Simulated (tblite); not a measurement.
**Geometry relaxation, with input and output: CHMgNO**

The run: geometry relaxation of CHMgNO. Method and program: GFN2-xTB geometry optimisation, gas phase (tblite 0.8.0).

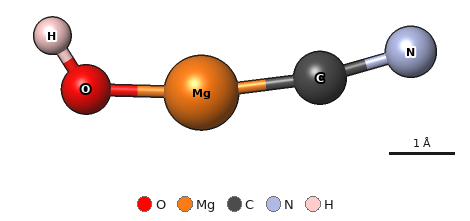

*The structure as given in the input (ball-and-stick view, seen on its broad side). Sticks mark near contacts.*

**Key numbers**

```json
{"quantity": "outcome", "value": "converged"}
{"quantity": "total energy", "value": "−275.7872 eV"}
{"quantity": "hardware", "value": "1 CPU thread, shared host"}
{"quantity": "peak memory", "value": "0.17 GiB"}
```

**Input file**
```
{"job": {"kind": "relax", "xc": "GFN2-xTB", "basis": "xTB"}, "charge": 0, "multiplicity": 1}
O     -1.602832    -0.432286    -0.874805
Mg    -0.183691    -1.160945    -0.097351
C      1.370626    -1.635873     0.770468
N      2.715600    -1.840243     1.289059
H     -1.677521     0.526589    -1.076730
```

The first line tells a small driver script what to run in tblite; the rest is the geometry in Å.

Launched with:
```bash
OMP_NUM_THREADS=1 python <driver script> task.json out
```

**The program's output**
```
step      E/eV     max force
  0    -272.08524   17.099
  1    -275.50003    4.272
  2    -275.27253   10.770
  3    -275.59525    0.907
  4    -275.60707    0.548
  5    -275.63180    1.196
  6    -275.66003    1.781
  7    -275.71217    2.086
  8    -275.75525    1.203
  9    -275.76937    0.598
 10    -275.77196    0.412
 11    -275.77413    0.125
 12    -275.77553    0.170
 13    -275.77741    0.245
 14    -275.77901    0.212
 15    -275.78079    0.157
 16    -275.78193    0.106
 17    -275.78258    0.124
 18    -275.78285    0.040
 19    -275.78322    0.090
 20    -275.78372    0.084
 21    -275.78392    0.072
 22    -275.78401    0.047
 23    -275.78424    0.105
 24    -275.78437    0.105
 25    -275.78447    0.067
 26    -275.78451    0.024
 27    -275.78455    0.046
 28    -275.78462    0.085
 29    -275.78478    0.138
 30    -275.78517    0.184
 31    -275.78592    0.153
 32    -275.78639    0.233
 33    -275.78667    0.093
 34    -275.78690    0.090
 35    -275.78707    0.033
 36    -275.78712    0.014
 37    -275.78713    0.015
 38    -275.78714    0.014
 39    -275.78715    0.016
 40    -275.78716    0.016
 41    -275.78718    0.018
 42    -275.78719    0.018
 43    -275.78720    0.011
 44    -275.78720    0.004
```

**Trajectory as extended XYZ (Å, eV, eV/Å), 39 of the 45 frames kept, from step=0 to step=44**
```
5
Properties=species:S:1:pos:R:3:forces:R:3 step=0 energy=-272.08524
O    -1.6028   -0.4323   -0.8748    0.8160   1.1140   0.1840
Mg   -0.1837   -1.1609   -0.0974   -2.9630   0.8040  -1.6100
C     1.3706   -1.6359    0.7705   15.6260  -2.6790   6.4060
N     2.7156   -1.8402    1.2891  -13.3380   2.0210  -5.1350
H    -1.6775    0.5266   -1.0767   -0.1410  -1.2600   0.1570
5
Properties=species:S:1:pos:R:3:forces:R:3 step=1 energy=-275.50003
O    -1.5957   -0.4225   -0.8732    0.6120   0.5770   0.1850
Mg   -0.2097   -1.1539   -0.1115   -0.4810  -0.0880  -0.1890
C     1.5077   -1.6594    0.8267    3.9890  -0.4940   1.4470
N     2.5986   -1.8225    1.2440   -3.8570   0.5200  -1.4140
H    -1.6788    0.5155   -1.0754   -0.2630  -0.5150  -0.0300
5
Properties=species:S:1:pos:R:3:forces:R:3 step=2 energy=-275.27253
O    -1.5854   -0.4135   -0.8700    0.6210   0.0480   0.2830
Mg   -0.2133   -1.1572   -0.1120   -0.0820  -0.2560   0.0400
C     1.5549   -1.6638    0.8424   -9.8680   1.6910  -3.9690
N     2.5495   -1.8163    1.2265    9.6810  -1.5610   3.8210
H    -1.6836    0.5080   -1.0762   -0.3520   0.0790  -0.1750
5
Properties=species:S:1:pos:R:3:forces:R:3 step=3 energy=-275.59525
O    -1.5835   -0.4135   -0.8691    0.5610   0.0890   0.2470
Mg   -0.2162   -1.1569   -0.1135   -0.2250  -0.2020  -0.0440
C     1.5223   -1.6588    0.8299    0.8560  -0.0020   0.2210
N     2.5840   -1.8218    1.2399   -0.8640   0.0720  -0.2670
H    -1.6844    0.5082   -1.0767   -0.3280   0.0420  -0.1570
5
Properties=species:S:1:pos:R:3:forces:R:3 step=5 energy=-275.63180
O    -1.5452   -0.3998   -0.8535    0.2210   0.3410   0.0460
Mg   -0.2277   -1.1746   -0.1138    0.1880  -0.4110   0.1850
C     1.5315   -1.6501    0.8248   -1.0300   0.3000  -0.5280
N     2.5722   -1.8245    1.2405    0.9320  -0.2070   0.4350
H    -1.7086    0.5063   -1.0874   -0.3110  -0.0230  -0.1380
5
Properties=species:S:1:pos:R:3:forces:R:3 step=6 energy=-275.66003
O    -1.5049   -0.3809   -0.8379   -0.0790   0.6640  -0.1510
Mg   -0.2354   -1.1993   -0.1108    0.4290  -0.5430   0.3180
C     1.5359   -1.6386    0.8160   -1.5660   0.3890  -0.7530
N     2.5641   -1.8288    1.2436    1.4500  -0.3030   0.6560
H    -1.7375    0.5048   -1.1003   -0.2340  -0.2080  -0.0710
5
Properties=species:S:1:pos:R:3:forces:R:3 step=7 energy=-275.71217
O    -1.3897   -0.3105   -0.7960   -0.9540   1.7010  -0.7400
Mg   -0.2510   -1.2819   -0.0965    0.5470  -0.5600   0.3610
C     1.5464   -1.6018    0.7863   -1.6970   0.3810  -0.8230
N     2.5420   -1.8436    1.2557    1.6170  -0.3590   0.7730
H    -1.8257    0.4950   -1.1389    0.4880  -1.1630   0.4290
5
Properties=species:S:1:pos:R:3:forces:R:3 step=8 energy=-275.75525
O    -1.3842   -0.2885   -0.7972   -0.2350   0.6050  -0.2140
Mg   -0.2500   -1.2954   -0.0928    0.1640  -0.2380   0.1240
C     1.5462   -1.5964    0.7810   -1.0630   0.2180  -0.5200
N     2.5408   -1.8465    1.2589    1.0370  -0.2170   0.5020
H    -1.8307    0.4840   -1.1392    0.0970  -0.3680   0.1090
5
Properties=species:S:1:pos:R:3:forces:R:3 step=9 energy=-275.76937
O    -1.3350   -0.2385   -0.7828   -0.1540   0.3610  -0.1330
Mg   -0.2568   -1.3396   -0.0847   -0.1950   0.1410  -0.1200
C     1.5493   -1.5771    0.7632    0.0580  -0.1220   0.0620
N     2.5327   -1.8556    1.2684   -0.0140   0.0850  -0.0310
H    -1.8679    0.4681   -1.1535    0.3050  -0.4640   0.2220
5
Properties=species:S:1:pos:R:3:forces:R:3 step=10 energy=-275.77196
O    -1.3509   -0.2457   -0.7890    0.2980  -0.2230   0.1780
Mg   -0.2573   -1.3268   -0.0882   -0.1370   0.0850  -0.0810
C     1.5471   -1.5833    0.7671    0.1550  -0.1340   0.1010
N     2.5370   -1.8529    1.2673   -0.1410   0.1070  -0.0880
H    -1.8538    0.4660   -1.1466   -0.1760   0.1640  -0.1110
5
Properties=species:S:1:pos:R:3:forces:R:3 step=12 energy=-275.77553
O    -1.3311   -0.2328   -0.7819   -0.0060   0.1300  -0.0250
Mg   -0.2634   -1.3364   -0.0884   -0.0450   0.0390  -0.0330
C     1.5484   -1.5819    0.7639   -0.0310  -0.0950   0.0160
N     2.5343   -1.8521    1.2683    0.0130   0.0700  -0.0150
H    -1.8661    0.4605   -1.1513    0.0680  -0.1450   0.0560
5
Properties=species:S:1:pos:R:3:forces:R:3 step=13 energy=-275.77741
O    -1.3127   -0.2169   -0.7760   -0.1080   0.2030  -0.0850
Mg   -0.2707   -1.3441   -0.0897    0.0390  -0.0050   0.0120
C     1.5482   -1.5835    0.7611   -0.1240  -0.0740  -0.0240
N     2.5328   -1.8493    1.2692    0.0700   0.0540   0.0100
H    -1.8755    0.4511   -1.1540    0.1220  -0.1780   0.0870
5
Properties=species:S:1:pos:R:3:forces:R:3 step=14 energy=-275.77901
O    -1.2989   -0.2032   -0.7718   -0.1040   0.1670  -0.0780
Mg   -0.2765   -1.3491   -0.0912    0.0910  -0.0360   0.0400
C     1.5469   -1.5872    0.7593   -0.1680  -0.0590  -0.0430
N     2.5321   -1.8455    1.2696    0.0920   0.0450   0.0200
H    -1.8814    0.4423   -1.1552    0.0900  -0.1170   0.0620
5
Properties=species:S:1:pos:R:3:forces:R:3 step=15 energy=-275.78079
O    -1.2819   -0.1847   -0.7670   -0.0350   0.0640  -0.0280
Mg   -0.2826   -1.3559   -0.0926    0.0990  -0.0390   0.0430
C     1.5437   -1.5936    0.7570   -0.1450  -0.0530  -0.0300
N     2.5312   -1.8393    1.2697    0.0630   0.0450   0.0040
H    -1.8883    0.4307   -1.1564    0.0180  -0.0170   0.0110
5
Properties=species:S:1:pos:R:3:forces:R:3 step=16 energy=-275.78193
O    -1.2643   -0.1657   -0.7621   -0.0110   0.0130  -0.0090
Mg   -0.2874   -1.3632   -0.0936    0.0700  -0.0200   0.0250
C     1.5395   -1.6013    0.7547   -0.0950  -0.0460  -0.0050
N     2.5300   -1.8319    1.2693    0.0260   0.0450  -0.0150
H    -1.8956    0.4193   -1.1578    0.0100   0.0090   0.0030
5
Properties=species:S:1:pos:R:3:forces:R:3 step=17 energy=-275.78258
O    -1.2554   -0.1554   -0.7597    0.0710  -0.0760   0.0450
Mg   -0.2892   -1.3651   -0.0946    0.0470  -0.0190   0.0150
C     1.5345   -1.6103    0.7548   -0.0580  -0.0320   0.0080
N     2.5299   -1.8242    1.2677    0.0100   0.0360  -0.0200
H    -1.8976    0.4123   -1.1575   -0.0690   0.0910  -0.0480
5
Properties=species:S:1:pos:R:3:forces:R:3 step=19 energy=-275.78322
O    -1.2484   -0.1491   -0.7576    0.0450  -0.0650   0.0310
Mg   -0.2883   -1.3664   -0.0950    0.0040  -0.0170  -0.0030
C     1.5284   -1.6201    0.7562   -0.0370  -0.0100   0.0080
N     2.5296   -1.8156    1.2647    0.0300   0.0180  -0.0050
H    -1.8992    0.4085   -1.1576   -0.0410   0.0740  -0.0320
5
Properties=species:S:1:pos:R:3:forces:R:3 step=20 energy=-275.78372
O    -1.2567   -0.1596   -0.7598    0.0340  -0.0460   0.0230
Mg   -0.2829   -1.3617   -0.0946   -0.0200  -0.0280  -0.0090
C     1.5254   -1.6242    0.7599   -0.0480   0.0020  -0.0080
N     2.5308   -1.8125    1.2617    0.0730   0.0040   0.0230
H    -1.8943    0.4152   -1.1566   -0.0390   0.0680  -0.0300
5
Properties=species:S:1:pos:R:3:forces:R:3 step=21 energy=-275.78392
O    -1.2645   -0.1691   -0.7619   -0.0060   0.0020  -0.0040
Mg   -0.2791   -1.3585   -0.0943   -0.0320  -0.0330  -0.0110
C     1.5243   -1.6252    0.7626   -0.0260   0.0010  -0.0030
N     2.5321   -1.8118    1.2601    0.0670   0.0030   0.0240
H    -1.8906    0.4218   -1.1560   -0.0030   0.0280  -0.0060
5
Properties=species:S:1:pos:R:3:forces:R:3 step=22 energy=-275.78401
O    -1.2661   -0.1708   -0.7624   -0.0160   0.0130  -0.0100
Mg   -0.2789   -1.3584   -0.0945   -0.0320  -0.0330  -0.0110
C     1.5240   -1.6258    0.7635    0.0090  -0.0050   0.0130
N     2.5329   -1.8113    1.2599    0.0300   0.0090   0.0070
H    -1.8898    0.4235   -1.1559    0.0090   0.0150   0.0010
5
Properties=species:S:1:pos:R:3:forces:R:3 step=23 energy=-275.78424
O    -1.2685   -0.1727   -0.7633   -0.0290   0.0300  -0.0190
Mg   -0.2804   -1.3605   -0.0954   -0.0220  -0.0260  -0.0060
C     1.5238   -1.6278    0.7658    0.0920  -0.0170   0.0490
N     2.5358   -1.8090    1.2595   -0.0720   0.0250  -0.0400
H    -1.8885    0.4272   -1.1560    0.0320  -0.0120   0.0170
5
Properties=species:S:1:pos:R:3:forces:R:3 step=24 energy=-275.78437
O    -1.2687   -0.1721   -0.7636   -0.0220   0.0230  -0.0150
Mg   -0.2823   -1.3628   -0.0962   -0.0130  -0.0180  -0.0030
C     1.5238   -1.6295    0.7673    0.0900  -0.0140   0.0450
N     2.5375   -1.8070    1.2592   -0.0910   0.0260  -0.0470
H    -1.8882    0.4287   -1.1560    0.0360  -0.0170   0.0200
5
Properties=species:S:1:pos:R:3:forces:R:3 step=25 energy=-275.78447
O    -1.2684   -0.1709   -0.7637   -0.0040   0.0030  -0.0030
Mg   -0.2843   -1.3655   -0.0971   -0.0050  -0.0090   0.0000
C     1.5235   -1.6318    0.7690    0.0380  -0.0010   0.0160
N     2.5390   -1.8042    1.2584   -0.0580   0.0170  -0.0290
H    -1.8877    0.4297   -1.1560    0.0280  -0.0110   0.0150
5
Properties=species:S:1:pos:R:3:forces:R:3 step=27 energy=-275.78455
O    -1.2676   -0.1706   -0.7635    0.0150  -0.0170   0.0100
Mg   -0.2854   -1.3675   -0.0977   -0.0050  -0.0080   0.0010
C     1.5221   -1.6345    0.7703   -0.0360   0.0170  -0.0230
N     2.5392   -1.8006    1.2569    0.0130   0.0020   0.0080
H    -1.8861    0.4304   -1.1554    0.0120   0.0060   0.0040
5
Properties=species:S:1:pos:R:3:forces:R:3 step=28 energy=-275.78462
O    -1.2668   -0.1709   -0.7631    0.0240  -0.0250   0.0150
Mg   -0.2863   -1.3695   -0.0980   -0.0060  -0.0100   0.0010
C     1.5206   -1.6357    0.7708   -0.0700   0.0260  -0.0420
N     2.5389   -1.7977    1.2556    0.0500  -0.0060   0.0270
H    -1.8842    0.4310   -1.1546    0.0020   0.0150  -0.0010
5
Properties=species:S:1:pos:R:3:forces:R:3 step=29 energy=-275.78478
O    -1.2644   -0.1716   -0.7621    0.0350  -0.0360   0.0230
Mg   -0.2891   -1.3754   -0.0987   -0.0090  -0.0120   0.0020
C     1.5171   -1.6376    0.7714   -0.1150   0.0370  -0.0670
N     2.5379   -1.7910    1.2526    0.1000  -0.0170   0.0530
H    -1.8793    0.4328   -1.1526   -0.0120   0.0280  -0.0100
5
Properties=species:S:1:pos:R:3:forces:R:3 step=30 energy=-275.78517
O    -1.2577   -0.1733   -0.7592    0.0500  -0.0520   0.0330
Mg   -0.2973   -1.3915   -0.1005   -0.0140  -0.0130   0.0020
C     1.5090   -1.6400    0.7719   -0.1520   0.0470  -0.0920
N     2.5352   -1.7753    1.2461    0.1460  -0.0270   0.0790
H    -1.8671    0.4373   -1.1477   -0.0290   0.0450  -0.0220
5
Properties=species:S:1:pos:R:3:forces:R:3 step=31 energy=-275.78592
O    -1.2418   -0.1774   -0.7523    0.0610  -0.0650   0.0410
Mg   -0.3173   -1.4301   -0.1043   -0.0240   0.0020  -0.0010
C     1.4920   -1.6410    0.7711   -0.1170   0.0440  -0.0880
N     2.5282   -1.7421    1.2324    0.1170  -0.0260   0.0740
H    -1.8390    0.4478   -1.1364   -0.0370   0.0460  -0.0260
5
Properties=species:S:1:pos:R:3:forces:R:3 step=32 energy=-275.78639
O    -1.2256   -0.1826   -0.7449    0.0420  -0.0450   0.0300
Mg   -0.3374   -1.4674   -0.1068   -0.0210   0.0200  -0.0020
C     1.4787   -1.6330    0.7658   -0.1950   0.0330  -0.1230
N     2.5182   -1.7162    1.2215    0.1930  -0.0250   0.1080
H    -1.8117    0.4565   -1.1251   -0.0190   0.0170  -0.0130
5
Properties=species:S:1:pos:R:3:forces:R:3 step=34 energy=-275.78690
O    -1.2123   -0.1761   -0.7395   -0.0090   0.0120  -0.0040
Mg   -0.3419   -1.4696   -0.1055    0.0150  -0.0490   0.0210
C     1.4785   -1.6226    0.7541   -0.0540   0.0040  -0.0390
N     2.5109   -1.7208    1.2254    0.0780  -0.0060   0.0450
H    -1.8130    0.4462   -1.1240   -0.0290   0.0400  -0.0220
5
Properties=species:S:1:pos:R:3:forces:R:3 step=35 energy=-275.78707
O    -1.2113   -0.1759   -0.7392   -0.0060   0.0040  -0.0020
Mg   -0.3447   -1.4750   -0.1060    0.0080  -0.0200   0.0120
C     1.4778   -1.6229    0.7545   -0.0160  -0.0010  -0.0230
N     2.5115   -1.7175    1.2247    0.0250  -0.0010   0.0210
H    -1.8110    0.4485   -1.1235   -0.0110   0.0170  -0.0090
5
Properties=species:S:1:pos:R:3:forces:R:3 step=36 energy=-275.78712
O    -1.2128   -0.1749   -0.7399   -0.0070   0.0020  -0.0020
Mg   -0.3438   -1.4733   -0.1055    0.0030  -0.0030   0.0060
C     1.4800   -1.6223    0.7543    0.0090  -0.0050  -0.0090
N     2.5127   -1.7205    1.2266   -0.0080   0.0040   0.0050
H    -1.8139    0.4483   -1.1248    0.0030   0.0020   0.0000
5
Properties=species:S:1:pos:R:3:forces:R:3 step=37 energy=-275.78713
O    -1.2146   -0.1755   -0.7406   -0.0080   0.0040  -0.0030
Mg   -0.3426   -1.4715   -0.1051    0.0000   0.0010   0.0040
C     1.4812   -1.6220    0.7542    0.0120  -0.0060  -0.0060
N     2.5132   -1.7225    1.2276   -0.0110   0.0050   0.0030
H    -1.8150    0.4487   -1.1254    0.0070  -0.0040   0.0030
5
Properties=species:S:1:pos:R:3:forces:R:3 step=38 energy=-275.78714
O    -1.2165   -0.1765   -0.7412   -0.0050   0.0020  -0.0010
Mg   -0.3416   -1.4700   -0.1047   -0.0030   0.0050   0.0010
C     1.4823   -1.6215    0.7538    0.0100  -0.0080  -0.0050
N     2.5135   -1.7241    1.2285   -0.0090   0.0060   0.0020
H    -1.8155    0.4492   -1.1258    0.0070  -0.0040   0.0030
5
Properties=species:S:1:pos:R:3:forces:R:3 step=39 energy=-275.78715
O    -1.2183   -0.1778   -0.7416   -0.0010   0.0000   0.0010
Mg   -0.3409   -1.4691   -0.1042   -0.0050   0.0050   0.0000
C     1.4829   -1.6213    0.7532    0.0130  -0.0090  -0.0030
N     2.5135   -1.7246    1.2291   -0.0100   0.0060   0.0010
H    -1.8150    0.4501   -1.1258    0.0040  -0.0030   0.0010
5
Properties=species:S:1:pos:R:3:forces:R:3 step=41 energy=-275.78718
O    -1.2200   -0.1804   -0.7416    0.0100  -0.0080   0.0070
Mg   -0.3418   -1.4702   -0.1035   -0.0030   0.0020   0.0000
C     1.4830   -1.6224    0.7510    0.0160  -0.0070   0.0030
N     2.5127   -1.7220    1.2297   -0.0130   0.0050  -0.0030
H    -1.8117    0.4522   -1.1249   -0.0090   0.0080  -0.0060
5
Properties=species:S:1:pos:R:3:forces:R:3 step=42 energy=-275.78719
O    -1.2192   -0.1804   -0.7410    0.0120  -0.0110   0.0080
Mg   -0.3431   -1.4719   -0.1034   -0.0010   0.0000   0.0000
C     1.4827   -1.6236    0.7497    0.0130  -0.0040   0.0040
N     2.5120   -1.7195    1.2298   -0.0110   0.0030  -0.0040
H    -1.8103    0.4526   -1.1245   -0.0120   0.0110  -0.0080
5
Properties=species:S:1:pos:R:3:forces:R:3 step=43 energy=-275.78720
O    -1.2180   -0.1798   -0.7404    0.0060  -0.0050   0.0040
Mg   -0.3441   -1.4730   -0.1033    0.0010  -0.0010   0.0010
C     1.4824   -1.6247    0.7489    0.0080  -0.0010   0.0030
N     2.5116   -1.7178    1.2298   -0.0080   0.0010  -0.0030
H    -1.8098    0.4525   -1.1244   -0.0070   0.0060  -0.0050
5
Properties=species:S:1:pos:R:3:forces:R:3 step=44 energy=-275.78720
O    -1.2171   -0.1788   -0.7401    0.0020  -0.0020   0.0020
Mg   -0.3442   -1.4731   -0.1033    0.0010   0.0000   0.0000
C     1.4825   -1.6250    0.7486    0.0010   0.0000   0.0000
N     2.5115   -1.7177    1.2300   -0.0010   0.0000  -0.0010
H    -1.8105    0.4519   -1.1246   -0.0020   0.0030  -0.0020
```

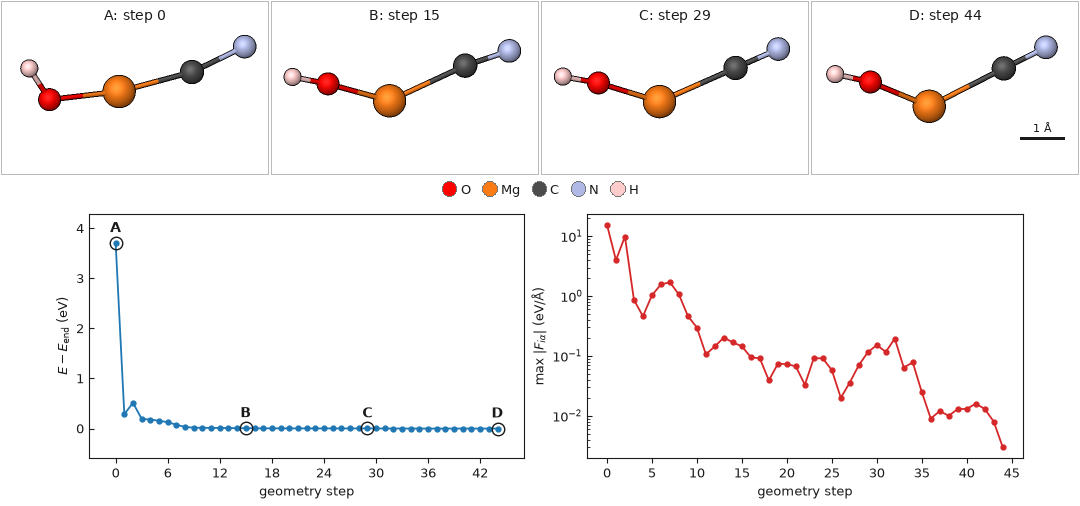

*Frames of the relaxation (ball-and-stick view, seen at a tilt) above the curves, on which the letters mark them (steps are counted from 0).*

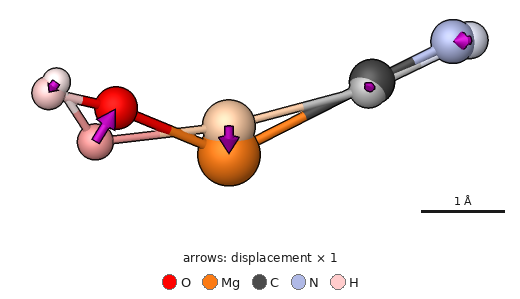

*Start (faint) and end (solid) with the displacements as pink arrows, at true length (ball-and-stick view, seen at a tilt). The two geometries are laid on each other by the best rigid fit.*

The atom that moves furthest after the best rigid fit is O1 (0.48 Å). Largest moves by element: O 0.48 Å, Mg 0.35 Å, N 0.24 Å, H 0.16 Å, C 0.12 Å. Among the contacts that change: C3–N4 1.456 → 1.140 Å, Mg2–C3 1.842 → 2.021 Å, O1–Mg2 1.775 → 1.686 Å, O1–H5 0.983 → 0.947 Å. Among the angles that change: Mg2–O1–H5 123.5° → 171.3°, O1–Mg2–C3 170.7° → 133.2°, Mg2–C3–N4 169.5° → 179.6°. The energy falls by 3.702 eV in 44 geometry steps. The largest force component goes from 16 to 0.003 eV/Å. (Atoms are counted from 1 in the order of the input.)

Cost: the GFN2-xTB geometry optimisation behind this (5 atoms in its input) took 0.43 s of wall time on one thread of Arm Neoverse N1. The machine was shared with other jobs, which can slow a run.
